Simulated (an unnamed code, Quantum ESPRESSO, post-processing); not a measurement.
# honeycomb BAs, layer by layer, part 7 of 7

Aim: screening, gap and ionisation potential of honeycomb BAs against the number of layers.

Quantum ESPRESSO 7.5; plane-wave DFT, PBE, GBRV ultrasoft pseudopotentials; geometry by the unnamed code with PAW datasets.

So far. Step 14 (Bands along a path, 2 layers: no field): Along this path the valence top lies near K and the conduction bottom near K. Step 20 (Potential by pp.x, 3 layers): The slope in the vacuum is 0.100 eV/Å for an applied 0.10 V/Å, as it should be.

## Step 21: Band structure, 3 layers: no field

Contents of n3.f0.bands.in:

```
&control
  prefix = 'n3.f0.bands'
  outdir = './out'
  pseudo_dir = './pseudo'
  calculation = 'bands'
  tefield = .true.
  dipfield = .true.
/
&system
  ibrav = 0
  nat = 6
  ntyp = 2
  ecutwfc = 40
  ecutrho = 200
  occupations = 'smearing'
  smearing = 'fd'
  degauss = 0.004
  edir = 3
  emaxpos = 0.97
  eopreg = 0.04
  eamp = 0.0
  nbnd = 16
/
&electrons
  conv_thr = 1e-07
  mixing_beta = 0.4
  electron_maxstep = 120
  mixing_mode = 'local-TF'
/
ATOMIC_SPECIES
  As  74.9216  as_pbe_v1.uspp.F.UPF
  B   10.8100  b_pbe_v1.4.uspp.F.UPF
CELL_PARAMETERS angstrom
  3.37089812299699 0.00000000000000 0.00000000000000
  -1.68544906149850 2.91928340808468 -0.00000000000000
  0.00000000000000 -0.00000000000000 23.60000000000000
ATOMIC_POSITIONS crystal
  As  0.666666666667 0.333333333333 0.330484998438
  B   0.333333333333 0.666666666667 0.330422168787
  As  0.333333333333 0.666666666667 0.500062158643
  B   0.666666666667 0.333333333333 0.500060981702
  As  0.666666666667 0.333333333333 0.669452817996
  B   0.333333333333 0.666666666667 0.669516874435
K_POINTS crystal_b
4
  0.0000000000 0.0000000000 0.0000000000 12
  0.5000000000 0.0000000000 0.0000000000 12
  0.3333333333 0.3333333333 0.0000000000 12
  0.0000000000 0.0000000000 0.0000000000 1
```

Launch:

```bash
cp -r out/n3.f0.save out/n3.f0.bands.save
cp out/n3.f0.xml out/n3.f0.bands.xml
OMP_NUM_THREADS=1 mpirun -n 4 pw.x -nk 4 -in n3.f0.bands.in > n3.f0.bands.out
```

The program printed:

```text
[banner, memory and clock lines left out]
Program PWSCF v.7.5 starts

          URL

     Presently no symmetry can be used with electric field

     Atomic positions and unit cell read from directory:
     ./out/n3.f0.bands.save/

     G-vector sticks info

     bravais-lattice index     =            0
     lattice parameter (alat)  =       6.3701  a.u.
     unit-cell volume          =    1567.2219 (a.u.)^3
     number of atoms/cell      =            6
     number of atomic types    =            2
     number of electrons       =        24.00
     number of Kohn-Sham states=           16
     kinetic-energy cutoff     =      40.0000  Ry
     charge density cutoff     =     200.0000  Ry
     Exchange-correlation=  SLA  PW   PBX  PBC
                           (   1   4   3   4   0   0   0)

     celldm(1)=   6.370074  celldm(2)=   0.000000  celldm(3)=   0.000000
     celldm(4)=   0.000000  celldm(5)=   0.000000  celldm(6)=   0.000000

     crystal axes: (cart. coord. in units of alat)
               a(1) = (   1.000000   0.000000   0.000000 )
               a(2) = (  -0.500000   0.866025  -0.000000 )
               a(3) = (   0.000000  -0.000000   7.001102 )

     reciprocal axes: (cart. coord. in units 2 pi/alat)
               b(1) = (  1.000000  0.577350  0.000000 )
               b(2) = ( -0.000000  1.154701  0.000000 )
               b(3) = ( -0.000000  0.000000  0.142835 )

     PseudoPot. # 1 for As read from file:
     ./pseudo/as_pbe_v1.uspp.F.UPF
     Pseudo is Ultrasoft + core correction, Zval =  5.0
     Generated by new atomic code, or converted to UPF format
     Using radial grid of  875 points,  6 beta functions with:
                l(1) =   0
                l(2) =   0
                l(3) =   1
                l(4) =   1
                l(5) =   2
                l(6) =   2
     Q(r) pseudized with  8 coefficients,  rinner =    1.300   1.300   1.300
                                                       1.300   1.300

     PseudoPot. # 2 for B  read from file:
     ./pseudo/b_pbe_v1.4.uspp.F.UPF
     Pseudo is Ultrasoft + core correction, Zval =  3.0
     Generated by new atomic code, or converted to UPF format
     Using radial grid of  781 points,  4 beta functions with:
                l(1) =   0
                l(2) =   0
                l(3) =   1
                l(4) =   1
     Q(r) pseudized with  8 coefficients,  rinner =    1.100   1.100   1.100

     atomic species   valence    mass     pseudopotential
     As                5.00    74.92160     As( 1.00)
     B                 3.00    10.81000     B ( 1.00)

     No symmetry found

   Cartesian axes

     site n.     atom                  positions (alat units)
         1        As     tau(   1) = (   0.5000000   0.2886751   2.3137590  )
         2        B      tau(   2) = (  -0.0000000   0.5773503   2.3133192  )
         3        As     tau(   3) = (  -0.0000000   0.5773503   3.5009859  )
         4        B      tau(   4) = (   0.5000000   0.2886751   3.5009777  )
         5        As     tau(   5) = (   0.5000000   0.2886751   4.6869071  )
         6        B      tau(   6) = (  -0.0000000   0.5773503   4.6873556  )

     number of k points=    37  Fermi-Dirac smearing, width (Ry)=  0.0040
                       cart. coord. in units 2pi/alat
        k(    1) = (   0.0000000   0.0000000   0.0000000), wk =   0.0540541
        k(    2) = (   0.0416667   0.0240563   0.0000000), wk =   0.0540541
        k(    3) = (   0.0833333   0.0481125   0.0000000), wk =   0.0540541
        k(    4) = (   0.1250000   0.0721688   0.0000000), wk =   0.0540541
        k(    5) = (   0.1666667   0.0962250   0.0000000), wk =   0.0540541
        k(    6) = (   0.2083333   0.1202813   0.0000000), wk =   0.0540541
        k(    7) = (   0.2500000   0.1443376   0.0000000), wk =   0.0540541
        k(    8) = (   0.2916667   0.1683938   0.0000000), wk =   0.0540541
        k(    9) = (   0.3333333   0.1924501   0.0000000), wk =   0.0540541
        k(   10) = (   0.3750000   0.2165064   0.0000000), wk =   0.0540541
        k(   11) = (   0.4166667   0.2405626   0.0000000), wk =   0.0540541
        k(   12) = (   0.4583333   0.2646189   0.0000000), wk =   0.0540541
        k(   13) = (   0.5000000   0.2886751   0.0000000), wk =   0.0540541
        k(   14) = (   0.4861111   0.3127314   0.0000000), wk =   0.0540541
        k(   15) = (   0.4722222   0.3367877   0.0000000), wk =   0.0540541
        k(   16) = (   0.4583333   0.3608439   0.0000000), wk =   0.0540541
        k(   17) = (   0.4444444   0.3849002   0.0000000), wk =   0.0540541
        k(   18) = (   0.4305556   0.4089564   0.0000000), wk =   0.0540541
        k(   19) = (   0.4166667   0.4330127   0.0000000), wk =   0.0540541
        k(   20) = (   0.4027778   0.4570690   0.0000000), wk =   0.0540541
        k(   21) = (   0.3888889   0.4811252   0.0000000), wk =   0.0540541
        k(   22) = (   0.3750000   0.5051815   0.0000000), wk =   0.0540541
        k(   23) = (   0.3611111   0.5292377   0.0000000), wk =   0.0540541
        k(   24) = (   0.3472222   0.5532940   0.0000000), wk =   0.0540541
        k(   25) = (   0.3333333   0.5773503   0.0000000), wk =   0.0540541
        k(   26) = (   0.3055556   0.5292377   0.0000000), wk =   0.0540541
        k(   27) = (   0.2777778   0.4811252   0.0000000), wk =   0.0540541
        k(   28) = (   0.2500000   0.4330127   0.0000000), wk =   0.0540541
        k(   29) = (   0.2222222   0.3849002   0.0000000), wk =   0.0540541
        k(   30) = (   0.1944444   0.3367877   0.0000000), wk =   0.0540541
        k(   31) = (   0.1666667   0.2886751   0.0000000), wk =   0.0540541
        k(   32) = (   0.1388889   0.2405626   0.0000000), wk =   0.0540541
        k(   33) = (   0.1111111   0.1924501   0.0000000), wk =   0.0540541
        k(   34) = (   0.0833333   0.1443376   0.0000000), wk =   0.0540541
        k(   35) = (   0.0555556   0.0962250   0.0000000), wk =   0.0540541
        k(   36) = (   0.0277778   0.0481125   0.0000000), wk =   0.0540541
        k(   37) = (   0.0000000   0.0000000   0.0000000), wk =   0.0540541

     Dense  grid:    74979 G-vectors     FFT dimensions: (  30,  30, 216)

     Smooth grid:    53417 G-vectors     FFT dimensions: (  25,  25, 180)

     The potential is recalculated from file :
     ./out/n3.f0.bands.save/charge-density

     negative rho (up, down):  2.029E-04 0.000E+00

     Adding external electric field

     Computed dipole along edir(3) :
        Dipole               -0.0000 Ry au,         -0.0000 Debye
        Dipole field         -0.0000 Ry au,

        Potential amp.        0.0000 Ry
        Total length         42.8136 bohr

     Starting wfcs are   24 randomized atomic wfcs

     Band Structure Calculation
     Davidson diagonalization with overlap

     ethr =  4.17E-10,  avg # of iterations = 67.1

     End of band structure calculation

          k = 0.0000 0.0000 0.0000 (  6677 PWs)   bands (ev):

   -14.2389 -14.1523 -14.0804  -4.8700  -4.2576  -3.5629  -1.8471  -1.8471
    -1.8098  -1.8098  -1.7890  -1.7890   3.3583   3.5215   3.6284   3.8052

          k = 0.0417 0.0241 0.0000 (  6699 PWs)   bands (ev):

   -14.2144 -14.1279 -14.0562  -4.8422  -4.2302  -3.5360  -2.0208  -1.9811
    -1.9582  -1.9034  -1.8658  -1.8446   3.3884   3.5965   3.6887   3.8507

          k = 0.0833 0.0481 0.0000 (  6733 PWs)   bands (ev):

   -14.1413 -14.0551 -13.9837  -4.7589  -4.1482  -3.4556  -2.4858  -2.4408
    -2.4132  -2.0601  -2.0214  -1.9994   3.4740   3.6683   3.7449   3.8617

          k = 0.1250 0.0722 0.0000 (  6729 PWs)   bands (ev):

   -14.0200 -13.9345 -13.8637  -4.6208  -4.0125  -3.3239  -3.1333  -3.0812
    -3.0502  -2.2875  -2.2475  -2.2242   3.5589   3.6007   3.6486   3.7687

          k = 0.1667 0.0962 0.0000 (  6749 PWs)   bands (ev):

   -13.8517 -13.7671 -13.6972  -4.4292  -3.8900  -3.8242  -3.8210  -3.7670
    -3.1348  -2.5526  -2.5113  -2.4868   3.3511   3.4492   3.5236   3.8500

          k = 0.2083 0.1203 0.0000 (  6755 PWs)   bands (ev):

   -13.6383 -13.5549 -13.4862  -4.6562  -4.5999  -4.5565  -4.1801  -3.5782
    -2.8996  -2.8277  -2.7853  -2.7597   3.1105   3.2175   3.3079   4.0993

          k = 0.2500 0.1443 0.0000 (  6759 PWs)   bands (ev):

   -13.3828 -13.3011 -13.2340  -5.4364  -5.3757  -5.3311  -3.8864  -3.2886
    -3.0924  -3.0492  -3.0226  -2.6168   2.8736   2.9873   3.0866   4.0229

          k = 0.2917 0.1684 0.0000 (  6719 PWs)   bands (ev):

   -13.0902 -13.0108 -12.9459  -6.1930  -6.1301  -6.0838  -3.5448  -3.3327
    -3.2887  -3.2615  -2.9537  -2.2915   2.6577   2.7756   2.8823   3.2694

          k = 0.3333 0.1925 0.0000 (  6685 PWs)   bands (ev):

   -12.7691 -12.6929 -12.6312  -6.9039  -6.8401  -6.7931  -3.5390  -3.4945
    -3.4667  -3.1633  -2.5810  -1.9317   2.4722   2.5106   2.6134   2.7050

          k = 0.3750 0.2165 0.0000 (  6689 PWs)   bands (ev):

   -12.4351 -12.3637 -12.3066  -7.5443  -7.4812  -7.4350  -3.7048  -3.6599
    -3.6317  -2.7549  -2.1843  -1.5530   1.8275   2.3065   2.3805   2.4548

          k = 0.4167 0.2406 0.0000 (  6675 PWs)   bands (ev):

   -12.1174 -12.0530 -12.0030  -8.0779  -8.0179  -7.9748  -3.8259  -3.7807
    -3.7522  -2.3471  -1.7925  -1.1868   1.2157   1.7654   2.2213   2.3380

          k = 0.4583 0.2646 0.0000 (  6672 PWs)   bands (ev):

   -11.8698 -11.8145 -11.7740  -8.4476  -8.3933  -8.3557  -3.8995  -3.8541
    -3.8256  -2.0046  -1.4694  -0.8984   0.7607   1.3192   1.9670   2.1551

          k = 0.5000 0.2887 0.0000 (  6678 PWs)   bands (ev):

   -11.7712 -11.7215 -11.6867  -8.5827  -8.5321  -8.4981  -3.9242  -3.8788
    -3.8501  -1.8580  -1.3341  -0.7859   0.5845   1.1422   1.8017   2.1330

          k = 0.4861 0.3127 0.0000 (  6688 PWs)   bands (ev):

   -11.7650 -11.7154 -11.6807  -8.5772  -8.5267  -8.4928  -3.9761  -3.9299
    -3.9004  -1.8484  -1.3247  -0.7772   0.5839   1.1400   1.7976   2.2035

          k = 0.4722 0.3368 0.0000 (  6712 PWs)   bands (ev):

   -11.7463 -11.6972 -11.6630  -8.5607  -8.5107  -8.4772  -4.1241  -4.0756
    -4.0440  -1.8196  -1.2966  -0.7510   0.5817   1.1330   1.7849   2.4070

          k = 0.4583 0.3608 0.0000 (  6688 PWs)   bands (ev):

   -11.7157 -11.6674 -11.6339  -8.5338  -8.4845  -8.4518  -4.3485  -4.2969
    -4.2623  -1.7717  -1.2499  -0.7078   0.5768   1.1197   1.7623   2.7238

          k = 0.4444 0.3849 0.0000 (  6672 PWs)   bands (ev):

   -11.6738 -11.6266 -11.5943  -8.4976  -8.4494  -8.4177  -4.6249  -4.5700
    -4.5323  -1.7048  -1.1848  -0.6484   0.5672   1.0979   1.7278   3.1295

          k = 0.4306 0.4090 0.0000 (  6674 PWs)   bands (ev):

   -11.6217 -11.5761 -11.5454  -8.4536  -8.4069  -8.3768  -4.9303  -4.8722
    -4.8313  -1.6190  -1.1017  -0.5742   0.5508   1.0647   1.6788   3.6002

          k = 0.4167 0.4330 0.0000 (  6662 PWs)   bands (ev):

   -11.5610 -11.5176 -11.4891  -8.4041  -8.3595  -8.3315  -5.2443  -5.1833
    -5.1395  -1.5146  -1.0010  -0.4880   0.5256   1.0163   1.6124   4.1140

          k = 0.4028 0.4571 0.0000 (  6646 PWs)   bands (ev):

   -11.4941 -11.4535 -11.4278  -8.3526  -8.3109  -8.2855  -5.5490  -5.4853
    -5.4389  -1.3918  -0.8838  -0.3955   0.4923   0.9494   1.5259   4.6496

          k = 0.3889 0.4811 0.0000 (  6652 PWs)   bands (ev):

   -11.4240 -11.3871 -11.3651  -8.3038  -8.2657  -8.2439  -5.8278  -5.7617
    -5.7129  -1.2512  -0.7516  -0.3091   0.4577   0.8612   1.4167   5.1812

          k = 0.3750 0.5052 0.0000 (  6658 PWs)   bands (ev):

   -11.3551 -11.3230 -11.3058  -8.2632  -8.2297  -8.2125  -6.0641  -5.9958
    -5.9449  -1.0935  -0.6078  -0.2552   0.4438   0.7518   1.2838   5.4326

          k = 0.3611 0.5292 0.0000 (  6666 PWs)   bands (ev):

   -11.2934 -11.2672 -11.2560  -8.2361  -8.2081  -8.1962  -6.2424  -6.1724
    -6.1197  -0.9200  -0.4602  -0.2711   0.4853   0.6270   1.1279   5.2979

          k = 0.3472 0.5533 0.0000 (  6662 PWs)   bands (ev):

   -11.2466 -11.2273 -11.2232  -8.2241  -8.2015  -8.1950  -6.3511  -6.2798
    -6.2259  -0.7335  -0.3719  -0.3292   0.5079   0.5968   0.9527   5.2086

          k = 0.3333 0.5774 0.0000 (  6660 PWs)   bands (ev):

   -11.2265 -11.2128 -11.2121  -8.2223  -8.2024  -8.1987  -6.3864  -6.3147
    -6.2605  -0.5460  -0.5334  -0.2680   0.4497   0.7444   0.7849   5.1792

          k = 0.3056 0.5292 0.0000 (  6658 PWs)   bands (ev):

   -11.3167 -11.2865 -11.2712  -8.1922  -8.1624  -8.1489  -6.2660  -6.1956
    -6.1426  -0.9944  -0.5169  -0.2366   0.4758   0.6956   1.2004   5.2870

          k = 0.2778 0.4811 0.0000 (  6660 PWs)   bands (ev):

   -11.5654 -11.5162 -11.4816  -8.0164  -7.9725  -7.9454  -5.9666  -5.8990
    -5.8488  -1.5272  -0.9983  -0.4510   0.7333   1.1937   1.7269   5.5704

          k = 0.2500 0.4330 0.0000 (  6664 PWs)   bands (ev):

   -11.9231 -11.8607 -11.8125  -7.6590  -7.6061  -7.5701  -5.5574  -5.4930
    -5.4459  -2.0799  -1.5262  -0.9221   1.3040   1.7917   2.3239   5.4884

          k = 0.2222 0.3849 0.0000 (  6690 PWs)   bands (ev):

   -12.3273 -12.2565 -12.2000  -7.1509  -7.0935  -7.0530  -5.0778  -5.0167
    -4.9729  -2.6173  -2.0469  -1.4155   1.9735   2.4576   2.9789   5.0794

          k = 0.1944 0.3368 0.0000 (  6703 PWs)   bands (ev):

   -12.7320 -12.6558 -12.5941  -6.5283  -6.4694  -6.4272  -4.5532  -4.4958
    -4.4554  -3.1174  -2.5347  -1.8848   2.7059   3.1748   3.6781   4.7062

          k = 0.1667 0.2887 0.0000 (  6711 PWs)   bands (ev):

   -13.1093 -13.0296 -12.9644  -5.8189  -5.7603  -5.7179  -4.0061  -3.9524
    -3.9158  -3.5667  -2.9746  -2.3110   3.4809   3.9135   4.3419   4.3908

          k = 0.1389 0.2406 0.0000 (  6739 PWs)   bands (ev):

   -13.4433 -13.3612 -13.2936  -5.0453  -4.9884  -4.9469  -3.9561  -3.4607
    -3.4111  -3.3784  -3.3569  -2.6833   4.1126   4.1247   4.1404   4.3194

          k = 0.1111 0.1925 0.0000 (  6725 PWs)   bands (ev):

   -13.7247 -13.6407 -13.5715  -4.2909  -4.2327  -4.1674  -4.1395  -3.6739
    -2.9947  -2.9463  -2.9006  -2.8718   3.9157   3.9536   3.9822   4.0701

          k = 0.0833 0.1443 0.0000 (  6751 PWs)   bands (ev):

   -13.9476 -13.8625 -13.7920  -4.5383  -3.9322  -3.4118  -3.3666  -3.3264
    -3.2363  -2.4965  -2.4544  -2.4289   3.6949   3.8367   3.8789   3.9409

          k = 0.0556 0.0962 0.0000 (  6723 PWs)   bands (ev):

   -14.1089 -14.0229 -13.9516  -4.7220  -4.1118  -3.4200  -2.6550  -2.6085
    -2.5798  -2.1458  -2.1063  -2.0835   3.5127   3.7471   3.8068   3.9049

          k = 0.0278 0.0481 0.0000 (  6711 PWs)   bands (ev):

   -14.2063 -14.1198 -14.0481  -4.8329  -4.2210  -3.5270  -2.0749  -2.0346
    -2.0111  -1.9232  -1.8854  -1.8642   3.3982   3.6178   3.7054   3.8621

          k = 0.0000 0.0000 0.0000 (  6677 PWs)   bands (ev):

   -14.2389 -14.1523 -14.0804  -4.8700  -4.2576  -3.5629  -1.8471  -1.8471
    -1.8098  -1.8098  -1.7890  -1.7890   3.3583   3.5215   3.6284   3.8052

     XML data file, pseudopotentials, collected wavefunctions

```

Numbers from this step:

```
dipole along the normal              : 0 e·Å
valence top, on the run's zero       : -0.2366 eV
conduction bottom, on the run's zero : 0.4438 eV
gap by band count                    : 0.6805 eV
```

Band numbers count within the set of bands kept for display. The electronic bands at the labelled points (eV, zero at the highest filled level of the SCF mesh; v1 is the highest filled band, c1 the lowest empty one):

```csv
point,v4,v3,v2,v1,c1,c2,c3,c4
Γ,-1.54,-1.54,-1.52,-1.52,3.63,3.79,3.90,4.07
M,-3.58,-1.59,-1.07,-0.52,0.85,1.41,2.07,2.40
K,-5.99,-0.28,-0.27,0.00,0.72,1.01,1.05,5.45
Γ,-1.54,-1.54,-1.52,-1.52,3.63,3.79,3.90,4.07
```

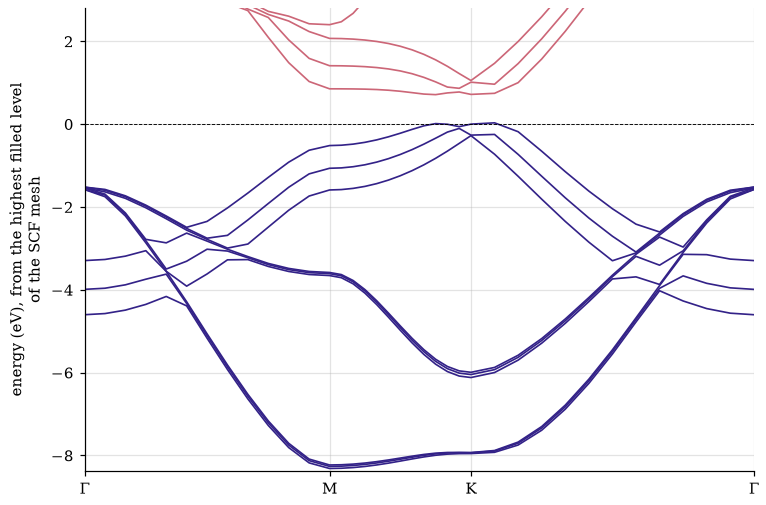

Electronic bands along the path; lines of filled and empty bands in two colours.

Along this path the valence top lies near K and the conduction bottom near K.

## Step 22: Polarisability from the dipole between 0 and 0.1 V/A, 3 layers

Read from the output:

| Item | Value |
| --- | --- |
| polarisability a cell | 7.259 Å³ |
| sheet polarisability 4πα/A | 9.269 Å |

Table of change of the potential energy, second field less first by z:

| z (Å) | change of the potential energy, second field less first (eV) |
| --- | --- |
| 0 | -0.358 |
| 1 | -0.616 |
| 2 | -0.516 |
| 3 | -0.416 |
| 4 | -0.316 |
| 5 | -0.218 |
| 6 | -0.129 |
| 7 | -0.0829 |
| 8 | -0.0765 |
| 9 | -0.0661 |
| 10 | -0.0297 |
| 11 | -0.00366 |
| 12 | 8.5e-4 |
| 13 | 0.0100 |
| 14 | 0.0462 |
| 15 | 0.0719 |
| 16 | 0.0782 |
| 17 | 0.0928 |
| 18 | 0.162 |
| 19 | 0.257 |
| 20 | 0.357 |
| 21 | 0.457 |
| 22 | 0.557 |
| 23 | 0.493 |

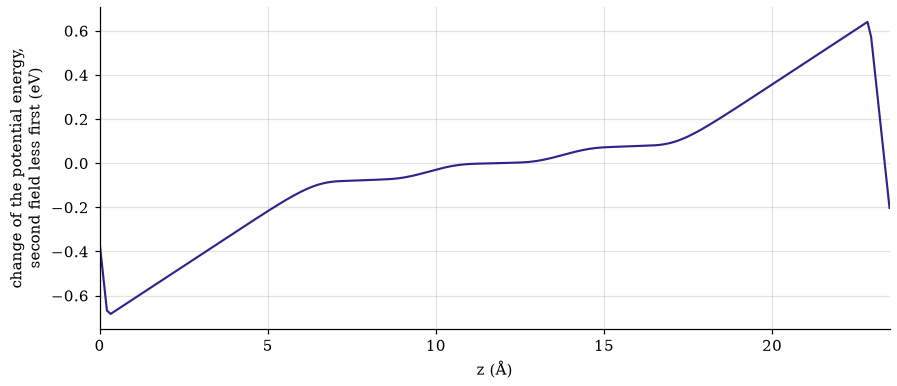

Change of the potential energy, second field less first, plotted against z.

## Step 23: The series side by side

All levels:

```csv
level,sheet polarisability (Å),gap without a field (eV),vacuum over the valence top of the mesh (eV)
1 layer,2.788,0.7526,4.9
2 layers,5.931,0.7225,5.071
3 layers,9.269,0.6805,4.933
```

## Step 24: By hand

From 2 to 3 layers, over the growth of the distance between the outermost mean planes: (9.269 − 5.931) Å / 3.969 Å = 0.841 = 1 − 1/ε, so ε = 6.3.

## Step 25: Results

```json
{
  "4πα/A of 1 layer": "2.79 Å",
  "gap along the path, 1 layer": "0.75 eV",
  "Kohn-Sham ionisation potential, 1 layer": "4.90 eV",
  "4πα/A of 2 layers": "5.93 Å",
  "gap along the path, 2 layers": "0.72 eV",
  "Kohn-Sham ionisation potential, 2 layers": "4.92 eV",
  "4πα/A of 3 layers": "9.27 Å",
  "gap along the path, 3 layers": "0.68 eV",
  "Kohn-Sham ionisation potential, 3 layers": "4.90 eV"
}
```

The sheet polarisability 4πα/A grows as 2.79, 5.93 and 9.27 Å for 1, 2 and 3 layers (PBE, GBRV ultrasoft). The last layer adds 3.97 Å between the outermost mean planes and 3.34 Å of 4πα/A; 1 − 1/ε = 0.841 gives ε = 6.3 along the normal for the stacked crystal at this spacing. The gap runs 0.75, 0.72 and 0.68 eV. The single layer was relaxed under plain PBE (a = 3.384 Å), the stacks with a dispersion correction (a = 3.372 Å for two layers), so the first step mixes stacking with a strain of -0.4 %. The nearest atoms of neighbouring layers lie 4.00 Å apart. With 1 − 1/ε so near one, ε is touchy: 0.1 Å more spacing would give ε = 5.6. On the path the edges lie as follows: K to K for 1, near K to near K for 2 and near K to near K for 3 (valence top to conduction bottom, by number of layers). One stacking was chosen. The ions are clamped in the field. Semilocal gaps are too small and shrink less with thickness than quasiparticle gaps, which also feel the screening by neighbours. Spin-orbit coupling is left out; depending on the atoms that carry the levels of interest, it can split and shift them by tens to hundreds of meV.

[Logs are printed without paths, hosts, clocks, repeated set-up lines and the standing remarks that a program may print on its own settings, such as how far it seeks lower states.]

[Hosts, paths, dates, database ids (printed as entryN), source tags and the programs' standing remarks are cut or masked in the printed files.]

[Maps of the electrostatic potential energy from the unnamed code leave out the sawtooth potential of an applied field or a dipole correction, so their vacuum need not be flat; planar profiles and work functions include it.]
